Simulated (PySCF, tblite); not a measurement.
# C2H10B2FP: geometry, infrared bands and NMR shifts

Wanted: the infrared bands and NMR shifts of C2H10B2FP (`CB(C)[B@@H-](F)[PH3+]`), by calculation.

Programs: tblite 0.8.0 and PySCF 2.14.0, with density-fitted response routines of our own. Each step states its level of theory. These are calculated values for one molecule in the gas phase, unless marked as measured. Atoms count from 0, in the outputs and in this text.

## (1) The molecule as given

16 atoms, charge 0, multiplicity 1; geometry from: force field or distance geometry start.

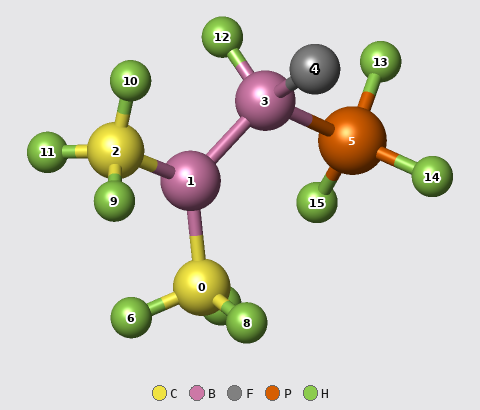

The starting geometry (carbon yellow, boron pink, fluorine grey, phosphorus orange, hydrogen green), atoms numbered.

## (2) Relaxing the molecule with GFN2-xTB

What the job is given:

```
{"job": {"kind": "relax", "xc": "GFN2-xTB", "basis": "xTB"}, "charge": 0, "multiplicity": 1}
C     -1.041600    -1.333500    -0.051700
B     -0.598100     0.169900    -0.207700
C     -1.742000     1.247800    -0.353100
B      0.917000     0.754600     0.110900
F      0.871800     1.505100     1.374800
P      2.234700    -0.574600     0.266300
H     -2.012300    -1.420000    -0.618800
H     -0.357200    -2.058800    -0.502300
H     -1.308300    -1.615400     0.999500
H     -2.600200     0.970400     0.305500
H     -1.356500     2.247400    -0.090500
H     -2.093500     1.234800    -1.401400
H      1.177900     1.532800    -0.740300
H      3.478000     0.021200    -0.097200
H      2.371800    -1.026400     1.602000
H      2.050900    -1.646600    -0.607600
```

Launch:

```bash
OMP_NUM_THREADS=1 python probes_run.py task.json out
```

One launch serves the whole session: the jobs run in the order shown.

What it wrote:

```text
step      E/eV     max force
  0    -518.73116    1.792
  1    -518.90490    0.936
  2    -519.09277    1.329
  3    -519.17377    0.923
  4    -519.26025    0.552
  5    -519.29165    0.523
  6    -519.33245    0.623
  7    -519.36000    0.591
  8    -519.38471    0.358
  9    -519.40312    0.297
 10    -519.41941    0.318
 11    -519.43094    0.304
 12    -519.43788    0.197
 13    -519.44251    0.174
 14    -519.44679    0.165
 15    -519.45184    0.230
 16    -519.45754    0.238
 17    -519.46300    0.195
 18    -519.46780    0.170
 19    -519.47187    0.198
 20    -519.47521    0.188
 21    -519.47791    0.129
 22    -519.48049    0.142
 23    -519.48418    0.227
 24    -519.49034    0.354
 25    -519.49861    0.378
 26    -519.50556    0.237
 27    -519.51017    0.149
 28    -519.51328    0.152
 29    -519.51632    0.209
 30    -519.51915    0.162
 31    -519.52090    0.107
 32    -519.52202    0.085
 33    -519.52337    0.145
 34    -519.52539    0.197
 35    -519.52762    0.166
 36    -519.52928    0.098
 37    -519.53050    0.090
 38    -519.53202    0.127
 39    -519.53423    0.195
 40    -519.53670    0.180
 41    -519.53897    0.157
 42    -519.54073    0.119
 43    -519.54200    0.105
 44    -519.54352    0.119
 45    -519.54509    0.109
 46    -519.54641    0.100
 47    -519.54781    0.107
 48    -519.54975    0.140
 49    -519.55203    0.166
 50    -519.55421    0.150
 51    -519.55596    0.159
 52    -519.55748    0.103
 53    -519.55879    0.098
 54    -519.55994    0.071
 55    -519.56050    0.070
 56    -519.56110    0.071
 57    -519.56180    0.085
 58    -519.56248    0.062
 59    -519.56286    0.041
 60    -519.56304    0.031
 61    -519.56320    0.045
 62    -519.56345    0.049
 63    -519.56385    0.049
 64    -519.56430    0.062
 65    -519.56466    0.050
 66    -519.56498    0.048
 67    -519.56530    0.041
 68    -519.56561    0.037
 69    -519.56589    0.037
 70    -519.56610    0.036
 71    -519.56629    0.034
 72    -519.56651    0.041
 73    -519.56675    0.051
 74    -519.56700    0.061
 75    -519.56721    0.048
 76    -519.56736    0.027
 77    -519.56746    0.025
 78    -519.56755    0.036
 79    -519.56770    0.046
 80    -519.56793    0.049
 81    -519.56827    0.055
 82    -519.56867    0.060
 83    -519.56905    0.054
 84    -519.56944    0.048
 85    -519.56983    0.053
 86    -519.57022    0.057
 87    -519.57056    0.046
 88    -519.57083    0.049
 89    -519.57107    0.044
 90    -519.57125    0.035
 91    -519.57140    0.021
 92    -519.57148    0.021
 93    -519.57156    0.022
 94    -519.57163    0.022
 95    -519.57172    0.026
 96    -519.57180    0.020
 97    -519.57188    0.022
 98    -519.57198    0.028
 99    -519.57213    0.045
100    -519.57234    0.053
101    -519.57261    0.046
102    -519.57285    0.042
103    -519.57307    0.043
104    -519.57331    0.057
105    -519.57358    0.049
106    -519.57394    0.052
107    -519.57432    0.035
108    -519.57448    0.036
109    -519.57464    0.031
110    -519.57483    0.030
111    -519.57507    0.031
112    -519.57536    0.051
113    -519.57570    0.064
114    -519.57608    0.057
115    -519.57650    0.049
116    -519.57703    0.063
117    -519.57761    0.081
118    -519.57823    0.098
119    -519.57907    0.082
120    -519.58042    0.102
121    -519.58104    0.121
122    -519.58100    0.148
123    -519.58265    0.095
124    -519.58278    0.072
125    -519.58335    0.047
126    -519.58377    0.073
127    -519.58416    0.055
128    -519.58454    0.059
129    -519.58464    0.053
130    -519.58483    0.032
131    -519.58495    0.024
132    -519.58504    0.020
133    -519.58509    0.018
134    -519.58511    0.014
135    -519.58513    0.010
136    -519.58515    0.014
137    -519.58518    0.013
138    -519.58520    0.010
139    -519.58521    0.010
140    -519.58524    0.013
141    -519.58526    0.014
142    -519.58529    0.011
143    -519.58531    0.009
```

Step by step: (not every step is listed)

```
step  energy from step 0 (eV)  largest force (eV/Å)
   0                   0.0000                1.7923
   1                  -0.1737                0.9357
   2                  -0.3616                1.3289
   3                  -0.4426                0.9228
   4                  -0.5291                0.5518
   5                  -0.5605                0.5235
   6                  -0.6013                0.6235
   7                  -0.6288                0.5913
   8                  -0.6535                0.3577
  21                  -0.7467                0.1285
  34                  -0.7942                0.1969
  47                  -0.8166                0.1071
  60                  -0.8319                0.0314
  73                  -0.8356                0.0508
  86                  -0.8391                0.0568
  99                  -0.8410                0.0450
 112                  -0.8442                0.0510
 125                  -0.8522                0.0469
 138                  -0.8540                0.0105
 139                  -0.8540                0.0103
 140                  -0.8541                0.0135
 141                  -0.8541                0.0142
 142                  -0.8541                0.0107
 143                  -0.8542                0.0088
```

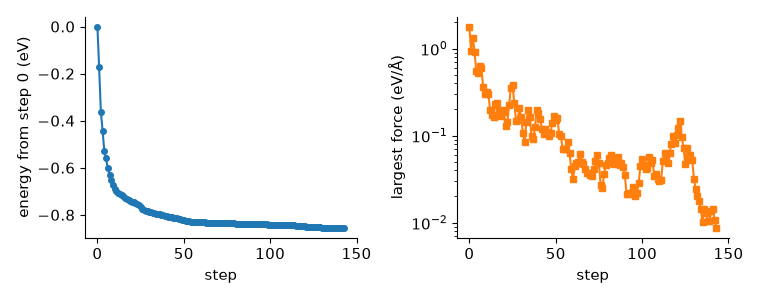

Energy and force, step by step.

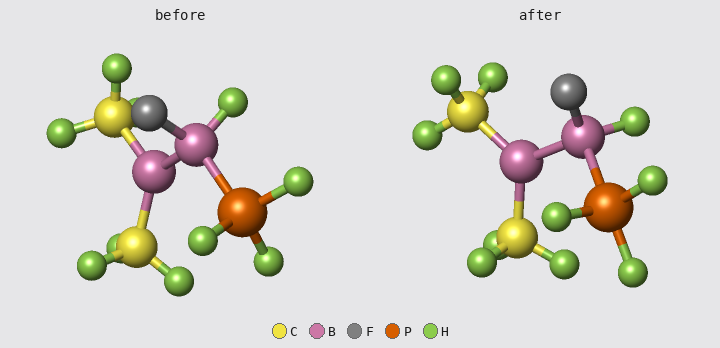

The geometry before (left) and after (right).

Distances of close pairs at the start and the end, largest changes first:

```
  bond  before (Å)  after (Å)  change (Å)
 B3–P5       1.878      2.019      +0.141
 B3–F4       1.471      1.426      -0.045
P5–H13       1.426      1.381      -0.045
 C0–H6       1.128      1.088      -0.039
P5–H14       1.417      1.381      -0.035
 B1–B3       1.655      1.689      +0.034
 C0–H8       1.121      1.092      -0.028
 C2–H9       1.117      1.089      -0.028
```

The end geometry stands in the next job.

## (3) Vibrational analysis with GFN2-xTB

What the job is given:

```
{"job": {"kind": "ir", "xc": "GFN2-xTB", "basis": "xTB"}, "charge": 0, "multiplicity": 1}
C     -1.076984    -1.293322    -0.340296
B     -0.725900     0.247649    -0.219063
C     -1.919038     1.258247     0.000461
B      0.881337     0.747795    -0.358177
F      1.402974     1.735666     0.528101
P      2.194557    -0.588294     0.393663
H     -2.047064    -1.493867    -0.791329
H     -0.325648    -1.873385    -0.878225
H     -1.121165    -1.703742     0.671012
H     -2.881947     0.792429     0.203326
H     -1.708104     1.966745     0.799703
H     -2.036112     1.865678    -0.897408
H      1.270491     0.955884    -1.471812
H      3.461084    -0.037077     0.399692
H      2.058803    -0.657914     1.766571
H      2.565117    -1.913547     0.182371
```

What it wrote:

```text
mode    cm-1     km/mol
  1      32.4      3.60
  2      50.3      1.51
  3      77.1      1.76
  4     104.3      6.43
  5     130.5      1.48
  6     154.0     31.46
  7     191.0      2.97
  8     228.7      9.64
  9     282.6      5.67
 10     316.5     15.71
 11     403.2     18.84
 12     427.7      3.89
 13     526.4     19.43
 14     609.8     23.07
 15     690.0      2.59
 16     820.4     34.49
 17     831.1    119.06
 18     862.3     94.53
 19     873.1     13.12
 20     923.8     78.82
 21    1030.0    105.20
 22    1052.7    164.04
 23    1086.2     33.72
 24    1104.6     63.06
 25    1121.4     48.99
 26    1131.4     46.01
 27    1376.3     32.25
 28    1383.6      9.81
 29    1481.7      2.31
 30    1484.8      1.81
 31    1493.8      5.78
 32    1501.4      1.32
 33    2291.2    185.28
 34    2385.3    111.16
 35    2389.7     84.95
 36    2399.2    212.88
 37    2974.3     33.58
 38    2987.7     47.84
 39    2997.6     30.35
 40    3012.3     39.21
 41    3020.5     58.29
 42    3024.0     16.46
```

The strongest bands and the atoms that carry them (share of the mass-weighted mode):

```csv
cm⁻¹,km/mol,atoms
831,119.1,"H12 18 %, B1 16 %, B3 13 %, H11 12 %"
862,94.5,"H10 17 %, B3 17 %, H12 14 %, B1 12 %"
1030,105.2,"H12 64 %, B3 16 %"
1053,164.0,"H15 30 %, H13 30 %, H14 21 %"
2291,185.3,H15 94 %
2385,111.2,"H12 75 %, H13 18 %"
2390,85.0,"H14 50 %, H13 37 %"
2399,212.9,"H14 45 %, H13 41 %, H12 10 %"
```

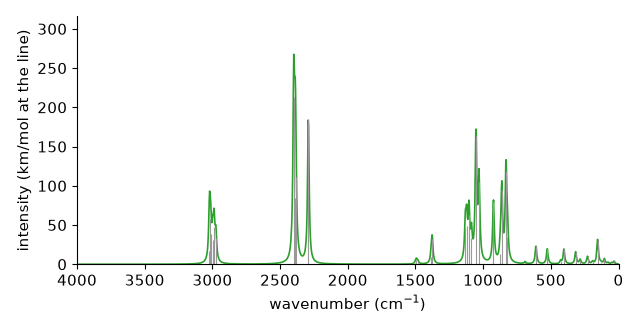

The infrared spectrum from these modes, unscaled. Lines are broadened to a width of 14 cm⁻¹ (Lorentzian).

## (4) Shielding tensors: PBE0/pcSseg-1

The job, as its differences from that of step 3:

```diff
@@ -1,2 +1,2 @@
-{"job": {"kind": "ir", "xc": "GFN2-xTB", "basis": "xTB"}, "charge": 0, "multiplicity": 1}
+{"job": {"kind": "nmr", "xc": "PBE0", "basis": "pcSseg-1"}, "charge": 0, "multiplicity": 1}
 C     -1.076984    -1.293322    -0.340296
```

Method: GIAO PBE0/pcSseg-1 NMR shielding, non-relativistic, gas phase.

What it wrote:

```text
coarse grid: 13256 points
cycle   1  E = -572.5590514392  dE =  3.266e-01  |g| = 6.645e-01  |ddm| = 3.332e+00
cycle   2  E = -572.4702173082  dE =  8.883e-02  |g| = 9.896e-01  |ddm| = 2.274e+00
cycle   3  E = -572.6613709474  dE = -1.912e-01  |g| = 1.273e-01  |ddm| = 1.529e+00
cycle   4  E = -572.6643657389  dE = -2.995e-03  |g| = 3.453e-02  |ddm| = 1.524e-01
cycle   5  E = -572.6646265260  dE = -2.608e-04  |g| = 4.723e-03  |ddm| = 3.760e-02
cycle   6  E = -572.6646329745  dE = -6.449e-06  |g| = 1.410e-03  |ddm| = 8.793e-03
final grid: 122088 points
cycle   7  E = -572.7002963141  dE = -4.117e-05  |g| = 7.436e-03  |ddm| = 2.523e-02
cycle   8  E = -572.7002931491  dE =  3.165e-06  |g| = 8.231e-03  |ddm| = 1.560e-02
cycle   9  E = -572.7003111439  dE = -1.799e-05  |g| = 2.606e-04  |ddm| = 8.232e-03
cycle  10  E = -572.7003111587  dE = -1.479e-08  |g| = 1.287e-04  |ddm| = 4.495e-04
cycle  11  E = -572.7003111614  dE = -2.728e-09  |g| = 5.221e-05  |ddm| = 1.341e-04
cycle  12  E = -572.7003111618  dE = -4.391e-10  |g| = 1.155e-05  |ddm| = 6.994e-05
converged SCF energy = -572.7003111618

GIAO shielding tensors (ppm)
atom      isotropic    diamagn.    paramagn.     s11        s22        s33       span
  0 C      166.403     253.650     -87.247    148.754    167.969    182.486     33.732
  1 B       -2.980     191.054    -194.034    -91.703    -47.583    130.344    222.047
  2 C      169.724     251.303     -81.579    145.693    179.263    184.218     38.525
  3 B      100.312     182.234     -81.921     70.752     95.590    134.595     63.842
  4 F      397.015     470.175     -73.160    278.575    372.519    539.951    261.376
  5 P      519.351     967.128    -447.777    486.053    519.684    552.317     66.263
  6 H       30.549      30.828      -0.279     26.620     29.380     35.646      9.026
  7 H       30.739      32.453      -1.714     26.624     31.379     34.214      7.590
  8 H       31.282      31.694      -0.412     27.195     31.049     35.603      8.408
  9 H       30.585      30.502       0.084     27.282     29.774     34.700      7.418
 10 H       30.010      30.491      -0.481     26.192     29.271     34.568      8.376
 11 H       30.634      29.462       1.173     26.568     29.057     36.278      9.710
 12 H       26.902      28.229      -1.327     24.884     27.309     28.512      3.627
 13 H       28.344      28.950      -0.606     24.567     25.063     35.400     10.833
 14 H       28.574      30.467      -1.893     25.231     25.759     34.731      9.500
 15 H       27.830      28.987      -1.157     23.126     24.630     35.733     12.607
```

Run time: 33 s. Hardware: 1 thread of Arm Neoverse V1, shared host; peak memory 0.71 GiB.

The references, computed at this level on geometries of the same kind, shield at (ppm): ¹H TMS 31.72, ¹³C TMS 186.9, ¹⁹F CFCl3 170.9, ³¹P H3PO4 318.4, ¹¹B BF3·OEt2 100.1. Their shielding less the atom's gives the shift. The references are single molecules in the gas phase, so shifts against H2O, NH3, PH3, H3PO4 or CFCl3 are not on the usual liquid scales and can be off by tens of ppm. Atoms listed in one row are averaged.

```csv
atoms,environment,σ (ppm),δ (ppm),δ scaled to CDCl3
"C0, C2",methyl carbon bonded to B,168.1,18.9,16.5
H12,"hydrogen on a boron bonded to B, F, P",26.90,4.82,–
"H13, H14, H15",hydrogen on a phosphorus bonded to B,28.25,3.47,–
"H6, H7, H8, H9, H10, H11",hydrogen on a methyl carbon bonded to B,30.63,1.08,1.13
B1,"boron bonded to 2 C, B",-3.0,103.0,–
B3,"boron bonded to B, F, P, H",100.3,-0.2,–
F4,fluorine bonded to B,397.0,-226.1,–
P5,"phosphorus bonded to B, 3 H",519.4,-201.0,–
```

The scaled column applies a straight-line fit of computed shieldings to shifts measured in CDCl3, and one for carbons that bear F (root-mean-square error 0.16 ppm for H, 1.9 ppm for C).

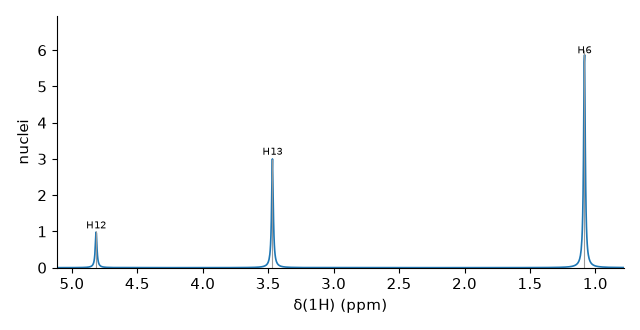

¹H lines at the computed shifts, without couplings. Lines are broadened to a width of 0.01 ppm (Lorentzian).

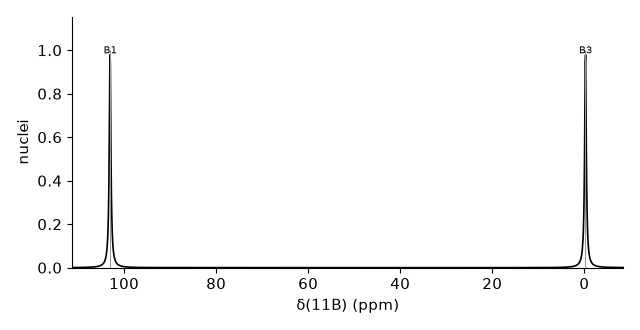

¹¹B lines at the computed shifts, without couplings. Lines are broadened to a width of 0.41 ppm (Lorentzian).

The run also stored atomic charges by several schemes (e):

| atoms | Mulliken | IAO | Hirshfeld | ESP fit |
| --- | --- | --- | --- | --- |
| C0, C2 | -0.51 | -0.56 | -0.20 | -0.60 |
| B1 | 0.20 | 0.22 | 0.13 | 0.47 |
| B3 | 0.23 | -0.08 | -0.02 | 0.16 |
| F4 | -0.39 | -0.41 | -0.20 | -0.34 |
| P5 | 0.00 | 0.49 | 0.28 | 0.21 |

ESP fit charges:

C0 -0.69; B1 0.47; C2 -0.51; B3 0.16; F4 -0.34; P5 0.21; H6 0.16; H7 0.11; H8 0.16; H9 0.11; H10 0.10; H11 0.12; H12 -0.15; H13 0.05; H14 0.03; H15 0.02

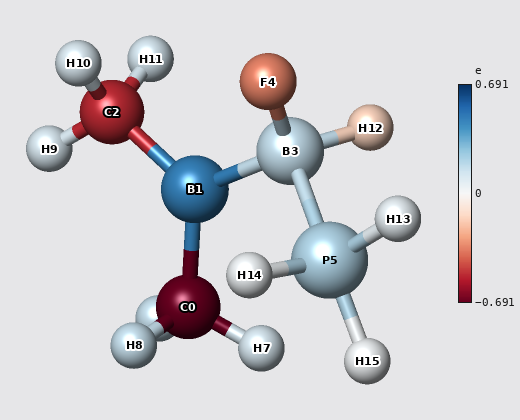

ESP fit charges, as colours on the atoms.

Mayer bond orders: C0–B1 1.01, B1–C2 1.06, B1–B3 0.98, B3–F4 0.86, B3–P5 0.57.

The fields below are evaluated on a grid from the run's orbitals.

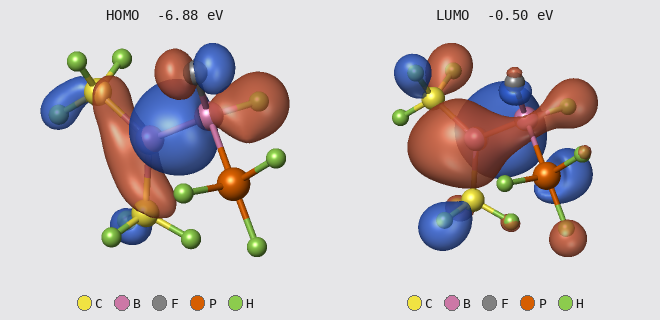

Frontier orbitals at PBE0/pcSseg-1; each surface holds 70 % of the orbital's density, blue and red mark the sign.

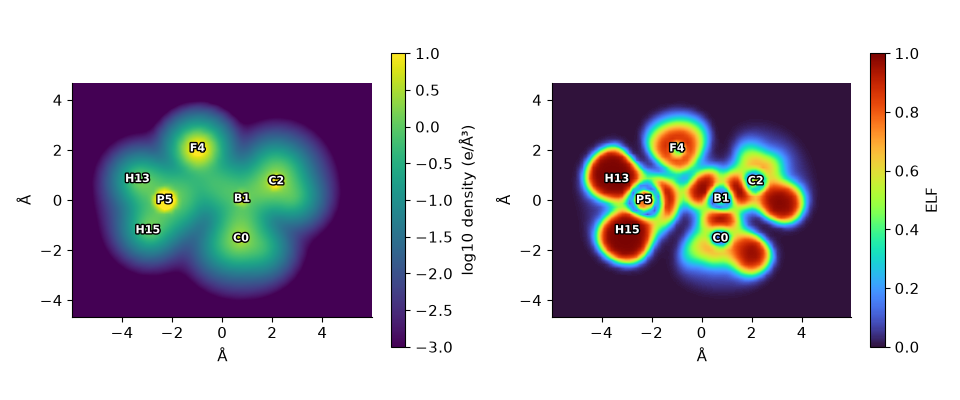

Density (left) and ELF (right) in a plane through or near 7 of the atoms.

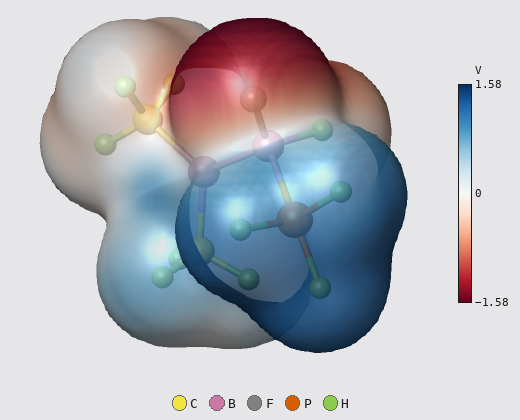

Electrostatic potential on the surface of density 0.002 e/bohr³; red is low, blue high. It runs from -1.58 V near F4 to 1.46 V near H15.

## (5) Outcome

```
                                                               quantity                  value
                              strongest single infrared mode (GFN2-xTB)  2399 cm⁻¹, 213 km/mol
                                           zero-point energy (GFN2-xTB)          73.3 kcal/mol
¹³C shifts against TMS (PBE0/pcSseg-1, means over atoms taken as alike)               18.9 ppm
 ¹H shifts against TMS (PBE0/pcSseg-1, means over atoms taken as alike)   4.82, 3.47, 1.08 ppm
                            ¹¹B shifts against BF3·OEt2 (PBE0/pcSseg-1)        103.0, -0.2 ppm
                               ¹⁹F shifts against CFCl3 (PBE0/pcSseg-1)             -226.1 ppm
                               ³¹P shifts against H3PO4 (PBE0/pcSseg-1)             -201.0 ppm
                                  surface potential, least and greatest     -1.58 V and 1.46 V
```

In words: The optimisation took 143 steps and gained 0.854 eV; among the close pairs (by a distance rule), B3–P5 changed most, from 1.878 to 2.019 Å. No mode is imaginary among the 42: a minimum at this level. The strongest single mode, at 2399 cm⁻¹, moves mainly H14 and H13. GFN2-xTB is a fitted tight-binding method: band positions and strengths are rough. Its intensities can rank the bands wrongly. At PBE0/pcSseg-1: Shielding is most anisotropic at F4 (span 261 ppm, paramagnetic term -73 ppm). By nearest atom (PBE0/pcSseg-1), the HOMO sits on B1, B3 about 26 % each; F4 12 % and the LUMO on B1 50 %; H8, H11, H12 about 6 % each.
